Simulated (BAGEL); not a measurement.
# C2HBrO (SMILES O=C=CBr): HF/def2-SVPD (density fitting with qzvpp-jkfit)

What is the vertical electron affinity of C2HBrO at HF/def2-SVPD (density fitting with qzvpp-jkfit)? 

The calculation is run with BAGEL 1.2.2.

26 further runs of the same task are left out: 6 that didn't finish, 20 set aside as unsound or not needed.

## 1. Starting point

The species is C2HBrO (5 atoms), meant as a singlet with charge 0. As SMILES, `O=C=CBr`. The coordinates come from a GFN2-xTB relaxation.

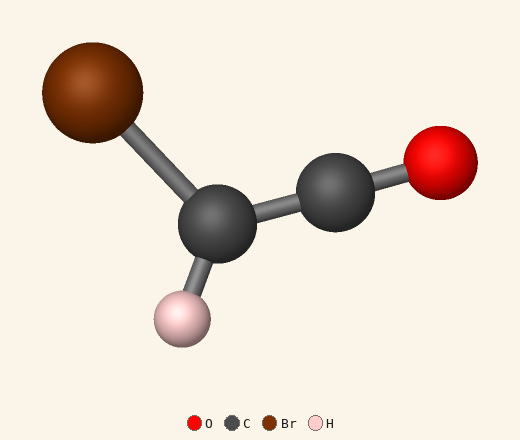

Viewed from a chosen angle; oxygen red, carbon dark grey, bromine brown, hydrogen pink.

## 2. The energy at HF/def2-SVPD (density fitting with qzvpp-jkfit)

The input, input.json:

```json
{ "bagel": [

{
  "title": "molecule",
  "basis": "def2-svpd.json",
  "df_basis": "qzvpp-jkfit",
  "angstrom": true,
  "geometry": [
    { "atom": "O", "xyz": [       0.605710,      -1.280710,       1.436120 ] },
    { "atom": "C", "xyz": [       0.287740,      -0.470040,       0.672500 ] },
    { "atom": "C", "xyz": [      -0.074890,       0.422420,      -0.193250 ] },
    { "atom": "Br", "xyz": [      -0.833200,      -0.154580,      -1.847420 ] },
    { "atom": "H", "xyz": [       0.014650,       1.482910,      -0.067960 ] }
  ]
},

{
  "title": "hf",
  "charge": 0
},

{
  "title": "print",
  "file": "orbitals.molden",
  "orbitals": true
}

]}
```

The basis set def2-SVPD is read from a file made from the Basis Set Exchange's data (not shown).

Run with:

```
$ BAGEL_NUM_THREADS=1 BAGEL input.json > input.out
```

The program printed:

```text
* using 1 threads per process

  ===============================================================
  ===============================================================

  *** Geometry ***

  { "atom" : "O", "xyz" : [      1.144626,     -2.420191,      2.713873 ] },
  { "atom" : "C", "xyz" : [      0.543750,     -0.888247,      1.270841 ] },
  { "atom" : "C", "xyz" : [     -0.141522,      0.798258,     -0.365190 ] },
  { "atom" : "Br", "xyz" : [     -1.574520,     -0.292114,     -3.491118 ] },
  { "atom" : "H", "xyz" : [      0.027684,      2.802294,     -0.128426 ] },

  Number of auxiliary basis functions:      511

  Since a DF basis is specified, we compute 2- and 3-index integrals:
    o Being stored without compression. Storage requirement is 0.051 GB

  Number of basis functions:      112
  Number of electrons      :       56

    * METHOD: MOLECULE                             0.29

  *** RHF ***

  === Nuclear Repulsion ===
   197.6889744223

      * DIIS with orbital gradients will be used.

  === RHF iteration (def2-svpd.json) ===
      0      -2722.97429287          0.01397476           0.10
      1      -2723.03833892          0.01247451           0.09
      2      -2723.11941315          0.00160062           0.09
      3      -2723.12131881          0.00062516           0.09
      4      -2723.12165996          0.00019545           0.08
      5      -2723.12171436          0.00008541           0.08
      6      -2723.12173073          0.00004255           0.08
      7      -2723.12173418          0.00000914           0.09
      8      -2723.12173432          0.00000373           0.08
      9      -2723.12173433          0.00000212           0.08
     10      -2723.12173434          0.00000061           0.08
     11      -2723.12173434          0.00000022           0.08
     12      -2723.12173434          0.00000008           0.09
     13      -2723.12173434          0.00000004           0.08
     14      -2723.12173434          0.00000001           0.08
     15      -2723.12173434          0.00000001           0.08
    * SCF iteration converged.

    * Permanent dipole moment:
           (   -0.019553,    -0.606727,    -0.000543) a.u.

    * METHOD: HF                                   1.60

    * METHOD: PRINT                                0.01

  ===============================================================
```

It took 2.2 s on 1 thread of Intel Xeon 6975P-C (Granite Rapids), shared host; peak memory 0.16 GiB.

## 3. The doublet anion at the same level

The input, job.json:

```json
{ "bagel" : [

{
  "title" : "molecule",
  "basis" : "def2-svpd.json",
  "df_basis" : "qzvpp-jkfit",
  "angstrom" : "true",
  "geometry" : [
    { "atom" : "O", "xyz" : [       0.605710,      -1.280710,       1.436120 ] },
    { "atom" : "C", "xyz" : [       0.287740,      -0.470040,       0.672500 ] },
    { "atom" : "C", "xyz" : [      -0.074890,       0.422420,      -0.193250 ] },
    { "atom" : "Br", "xyz" : [      -0.833200,      -0.154580,      -1.847420 ] },
    { "atom" : "H", "xyz" : [       0.014650,       1.482910,      -0.067960 ] }
  ]
},

{ "title" : "uhf", "charge" : -1, "nopen" : 1 },

{ "title" : "print", "file" : "orbitals.molden", "orbitals" : "true" }

]}
```

The basis set def2-SVPD is read from a file made from the Basis Set Exchange's data (not shown).

Run with:

```
$ BAGEL_NUM_THREADS=1 BAGEL job.json > job.out
```

The program printed:

```text
* using 1 threads per process

  ===============================================================
  ===============================================================

  *** Geometry ***

  { "atom" : "O", "xyz" : [      1.144626,     -2.420191,      2.713873 ] },
  { "atom" : "C", "xyz" : [      0.543750,     -0.888247,      1.270841 ] },
  { "atom" : "C", "xyz" : [     -0.141522,      0.798258,     -0.365190 ] },
  { "atom" : "Br", "xyz" : [     -1.574520,     -0.292114,     -3.491118 ] },
  { "atom" : "H", "xyz" : [      0.027684,      2.802294,     -0.128426 ] },

  Number of auxiliary basis functions:      511

  Since a DF basis is specified, we compute 2- and 3-index integrals:
    o Being stored without compression. Storage requirement is 0.051 GB

  Number of basis functions:      112
  Number of electrons      :       56

    * METHOD: MOLECULE                             0.22

  *** Open-shell HF ***

  === Nuclear Repulsion ===
   197.6889744223

      * DIIS with orbital gradients will be used.

  === UHF iteration (def2-svpd.json) ===
      0      -2722.91406231          0.02829534           0.20
      1      -2723.03359840          0.02119034           0.20
      2      -2723.06668178          0.01462157           0.22
      3      -2723.10099181          0.00157530           0.20
      4      -2723.10222868          0.00088480           0.19
      5      -2723.10309025          0.00051448           0.20
      6      -2723.10402559          0.00038745           0.19
      7      -2723.10443208          0.00018876           0.19
      8      -2723.10461983          0.00007429           0.21
      9      -2723.10464191          0.00004382           0.20
     10      -2723.10465110          0.00002994           0.19
     11      -2723.10465683          0.00001541           0.19
     12      -2723.10465951          0.00000856           0.19
     13      -2723.10466044          0.00000285           0.20
     14      -2723.10466068          0.00000176           0.19
     15      -2723.10466081          0.00000110           0.20
     16      -2723.10466091          0.00000072           0.20
     17      -2723.10466095          0.00000039           0.19
     18      -2723.10466096          0.00000023           0.19
     19      -2723.10466097          0.00000014           0.19
     20      -2723.10466097          0.00000009           0.19
     21      -2723.10466097          0.00000003           0.19
     22      -2723.10466097          0.00000002           0.19
     23      -2723.10466097          0.00000001           0.19
    * SCF iteration converged.

    * S^2 (UHF) is 0.7763

    * Permanent dipole moment:
           (    0.521245,    -0.621417,     1.206524) a.u.

    * METHOD: UHF                                  4.96

    * METHOD: PRINT                                0.01

  ===============================================================
```

Wall time 5.7 s (1 thread of Intel Xeon 6975P-C (Granite Rapids), shared host); peak memory 0.16 GiB.

## 4. Summary of results

Level: HF/def2-SVPD (density fitting with qzvpp-jkfit).

| quantity | value |
| --- | --- |
| singlet C2HBrO: total energy | -2723.12173 Eh |
| singlet C2HBrO: dipole moment | 1.54 D |
| singlet C2HBrO: HOMO energy | -9.89 eV |
| singlet C2HBrO: LUMO energy | 1.41 eV |
| singlet C2HBrO: HOMO–LUMO gap | 11.31 eV |
| doublet anion: total energy | -2723.10466 Eh |
| doublet anion: ⟨S²⟩ | 0.776 |
| vertical electron affinity (to the doublet anion) | -0.465 eV |

In words: The anion lies 0.46 eV (44.8 kJ/mol) above the neutral: the electron isn't bound at this level, and such a value depends on the basis. Hartree–Fock misses the correlation that binds many anions.
